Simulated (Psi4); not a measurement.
# C3H2O− (SMILES [O-][C]1C=C1) at UB3LYP/6-31G(d) (spherical functions)

Aim: the energy change on altering one bond length of C3H2O− at UB3LYP/6-31G* (spherical functions), from 2 runs. 

Program for the calculation: Psi4 1.11.

## 1. The structure to begin with

The species is C3H2O− (6 atoms), typed as a doublet with charge -1. SMILES: `[O-][C]1C=C1`. Geometry: relaxed at GFN2-xTB.

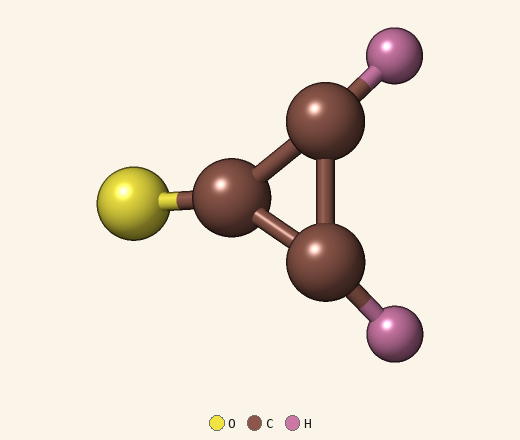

The structure, seen from a chosen angle (oxygen yellow, carbon brown, hydrogen pink).

## 2. Energy and gradient at UB3LYP/6-31G(d) (spherical functions)

c3h2o.xyz

```xyz
6
C3H2O
O      0.414620    -1.583530     1.109650
C      0.070660    -0.676800     0.340290
C      0.291900     0.022300    -0.866390
C     -0.838520     0.357820     0.037090
H      1.152460     0.608270    -1.201790
H     -1.091120     1.271950     0.581150
```

run.py

```python
import psi4

psi4.set_memory('1600 MB')
psi4.set_num_threads(1)
psi4.core.set_output_file('run.log', False)

with open('c3h2o.xyz') as f:
    atoms = ''.join(f.readlines()[2:])
molecule = psi4.geometry('-1 2\n' + atoms + 'symmetry c1\nno_reorient\nno_com')

psi4.set_options({
    'basis': '6-31G*',
    'reference': 'uks',
    'puream': True,
    'e_convergence': 1e-09,
    'd_convergence': 1e-08,
    'scf_type': 'pk',
    'dft_radial_points': 99,
    'dft_spherical_points': 590,
    'maxiter': 200,
})

E, wfn = psi4.gradient("B3LYP", return_wfn=True)
psi4.oeprop(wfn, "WIBERG_LOWDIN_INDICES", "MULLIKEN_CHARGES", "QUADRUPOLE")
print('gradient / Eh bohr^-1')
print(E.np.round(6))
print(f'energy = {wfn.energy():.10f} Eh')
```

Run with:

```bash
$ python run.py
```

run.log (excerpt; [...] marks lines left out):

```text
[...]
  Running in c1 symmetry.
[...]
  Nuclear repulsion =   94.329176077235644
[...]
  Multiplicity = 2
[...]
  Nalpha       = 15
  Nbeta        = 14
[...]
    Number of basis functions: 60
[...]
   @UKS iter   1:  -190.30189003922115   -1.13137e-01   1.26281e-02 DIIS/ADIIS
[...]
   @UKS iter  15:  -190.60580592323521   -3.97904e-13   3.09529e-09 DIIS
[...]
   @S^2 Observed:                7.652228220E-01
[...]
    Orbital Energies [Eh]
    ---------------------
    Alpha Occupied:
       1A    -18.873965     2A    -10.019730     3A     -9.941789
       4A     -9.941633     5A     -0.767568     6A     -0.615809
       7A     -0.344630     8A     -0.295034     9A     -0.215699
      10A     -0.162018    11A     -0.159211    12A     -0.088477
      13A     -0.033977    14A      0.004542    15A      0.087829
    Alpha Virtual:
      16A      0.259639    17A      0.353240    18A      0.354045
      19A      0.432110    20A      0.457172    21A      0.493611
      22A      0.581001    23A      0.736342    24A      0.786918
      25A      0.787821    26A      0.816119    27A      0.819531
[...]
  @UKS Final Energy:  -190.60580592323521
   => Energetics <=
    Nuclear Repulsion Energy =             94.3291760772356440
    One-Electron Energy =                -452.1312413950888072
    Two-Electron Energy =                 188.1086717120925584
    DFT Exchange-Correlation Energy =     -20.9124123174746188
    Empirical Dispersion Energy =           0.0000000000000000
    VV10 Nonlocal Energy =                  0.0000000000000000
    Total Energy =                       -190.6058059232352093
[...]
  -Total Gradient:
     Atom            X                  Y                   Z
    ------   -----------------  -----------------  -----------------
       1       -0.006749340839     0.003365986966    -0.009569616484
       2        0.004220636103     0.015858792362    -0.000646470701
       3       -0.002213606722    -0.006152690987     0.009252736545
       4        0.006954954645    -0.009026310780     0.002266836544
       5       -0.003826686700    -0.001207330859     0.001538518624
       6        0.001614330873    -0.002838710328    -0.002841535788
[...]
 Multipole Moments:
 ------------------------------------------------------------------------------------
     Multipole            Electronic (a.u.)      Nuclear  (a.u.)        Total (a.u.)
 ------------------------------------------------------------------------------------
 L = 1.  Multiply by 2.5417464519 to convert [e a0] to [Debye]
 Dipole X            :         -0.7935203            0.9874575            0.1939372
 Dipole Y            :         25.1248630          -23.7502669            1.3745961
 Dipole Z            :        -10.3182030           10.0580673           -0.2601357
 Magnitude           :                                                    1.4123727
 L = 2.  Multiply by 1.3450342976 to convert [e a0^2] to [Debye ang]
 Quadrupole XX       :        -51.6853155           30.9035318          -20.7817837
 Quadrupole XY       :         30.3873203          -28.5237524            1.8635679
[...]
  Mulliken Charges: (a.u.)
   Center  Symbol    Alpha    Beta     Spin     Total
       1     O     4.27178  4.30075 -0.02898 -0.57253
       2     C     2.83277  2.88654 -0.05377  0.28069
       3     C     3.45391  2.91224  0.54168 -0.36615
       4     C     3.45224  2.91340  0.53884 -0.36564
       5     H     0.49503  0.49335  0.00168  0.01161
       6     H     0.49427  0.49372  0.00055  0.01201
   Total alpha = 15.00000, Total beta = 14.00000, Total charge = -1.00000
  Wiberg Bond Indices using Orthogonal Lowdin Orbitals:
[...]
```

On the terminal:

```text
gradient / Eh bohr^-1
[[-0.006749  0.003366 -0.00957 ]
 [ 0.004221  0.015859 -0.000646]
 [-0.002214 -0.006153  0.009253]
 [ 0.006955 -0.009026  0.002267]
 [-0.003827 -0.001207  0.001539]
 [ 0.001614 -0.002839 -0.002842]]
energy = -190.6058059232 Eh
```

Wall time 14 s (1 thread of Intel Xeon 6975P-C (Granite Rapids), shared host); peak memory 0.77 GiB.

## 3. The distorted shape: the energy at UB3LYP/6-31G(d) (spherical functions)

input.in

```
memory 1600 MB

molecule molecule1 {
  -1 2
  O      0.285520    -1.671436     1.159966
  C     -0.058440    -0.764706     0.390606
  C      0.162800    -0.065606    -0.816074
  C     -0.967620     0.269914     0.087406
  H      1.152460     0.608270    -1.201790
  H     -1.220220     1.184044     0.631466
  symmetry c1
}

set {
  reference            uks
  puream               true
  e_convergence        1e-09
  d_convergence        1e-08
  scf_type             pk
  dft_radial_points    99
  dft_spherical_points 590
  maxiter              200
}

e_tot, wfn = energy("b3lyp/6-31G*", return_wfn=True)
oeprop(wfn, "QUADRUPOLE", "LOWDIN_CHARGES", "MULLIKEN_CHARGES", title="B3LYP")
```

Run with:

```bash
$ psi4 input.in input.out -n 1
```

input.out (excerpt; [...] marks lines left out):

```text
[...]
  Running in c1 symmetry.
[...]
  Nuclear repulsion =   93.733864006650066
[...]
  Multiplicity = 2
[...]
  Nalpha       = 15
  Nbeta        = 14
[...]
    Number of basis functions: 60
[...]
   @UKS iter   1:  -190.27873044052939   -1.38977e-01   1.27504e-02 DIIS/ADIIS
[...]
   @UKS iter  15:  -190.59590324560517   -3.12639e-12   8.79991e-09 DIIS
[...]
   @S^2 Observed:                7.653897015E-01
[...]
  @UKS Final Energy:  -190.59590324560517
   => Energetics <=
    Nuclear Repulsion Energy =             93.7338640066500659
    One-Electron Energy =                -450.8610152987442348
    Two-Electron Energy =                 187.4016670534093407
    DFT Exchange-Correlation Energy =     -20.8704190069203719
    Empirical Dispersion Energy =           0.0000000000000000
    VV10 Nonlocal Energy =                  0.0000000000000000
    Total Energy =                       -190.5959032456051716
[...]
 Multipole Moments:
 ------------------------------------------------------------------------------------
     Multipole            Electronic (a.u.)      Nuclear  (a.u.)        Total (a.u.)
 ------------------------------------------------------------------------------------
 L = 1.  Multiply by 2.5417464519 to convert [e a0] to [Debye]
 Dipole X            :         -0.0533434            0.1418150            0.0884716
 Dipole Y            :         -2.4082508            2.7738331            0.3655823
 Dipole Z            :          1.2534375           -1.0136197            0.2398179
 Magnitude           :                                                    0.4460833
 L = 2.  Multiply by 1.3450342976 to convert [e a0^2] to [Debye ang]
 Quadrupole XX       :        -53.0608548           31.9722358          -21.0886190
 Quadrupole XY       :         28.4569532          -26.7897563            1.6671969
[...]
  Mulliken Charges: (a.u.)
   Center  Symbol    Alpha    Beta     Spin     Total
       1     O     4.27137  4.29680 -0.02544 -0.56817
       2     C     2.83534  2.88173 -0.04639  0.28294
       3     C     3.43165  2.89691  0.53474 -0.32856
       4     C     3.43692  2.92664  0.51029 -0.36356
       5     H     0.53711  0.50691  0.03020 -0.04402
       6     H     0.48761  0.49102 -0.00340  0.02137
   Total alpha = 15.00000, Total beta = 14.00000, Total charge = -1.00000
  Lowdin Charges: (a.u.)
   Center  Symbol    Alpha    Beta     Spin     Total
[...]
```

Run time: 12 s. Hardware: 1 thread of Intel Xeon 6975P-C (Granite Rapids), shared host; peak memory 0.77 GiB.

## 4. Summary of results

At UB3LYP/6-31G* (spherical functions):

```
                                                         quantity          value
                                        first shape: total energy  -190.60581 Eh
                  first shape: HOMO energy (highest over α and β)        2.39 eV
                   first shape: LUMO energy (lowest over α and β)        5.68 eV
                                                first shape: ⟨S²⟩          0.765
                            first shape: largest force on an atom     0.845 eV/Å
                                    distorted shape: total energy  -190.59590 Eh
              distorted shape: HOMO energy (highest over α and β)        2.26 eV
               distorted shape: LUMO energy (lowest over α and β)        5.50 eV
                                            distorted shape: ⟨S²⟩          0.765
energy change with the C3–H5 bond stretched from 1.094 to 1.258 Å       0.269 eV
```

**Reading.** With the C3–H5 bond stretched from 1.094 to 1.258 Å the energy rises by 0.27 eV (26.0 kJ/mol). The first shape isn't relaxed at this level, so the change isn't measured from a minimum. The largest force (first shape) is 0.84 eV/Å: the shape isn't a stationary point for this species at this level. The HOMO of this anion lies above zero, so its frontier levels hang on the basis. Mulliken charges (first shape) run from -0.57 on O1 to +0.28 on C2; they depend strongly on the basis. The HOMO (first shape) lies at positive energy, 2.39 eV: either the electron is unbound or self-interaction and a compact basis push the level up; values depend on the basis. The HOMO (distorted shape) lies at positive energy, 2.26 eV: either the electron is unbound or self-interaction and a compact basis push the level up; values depend on the basis.
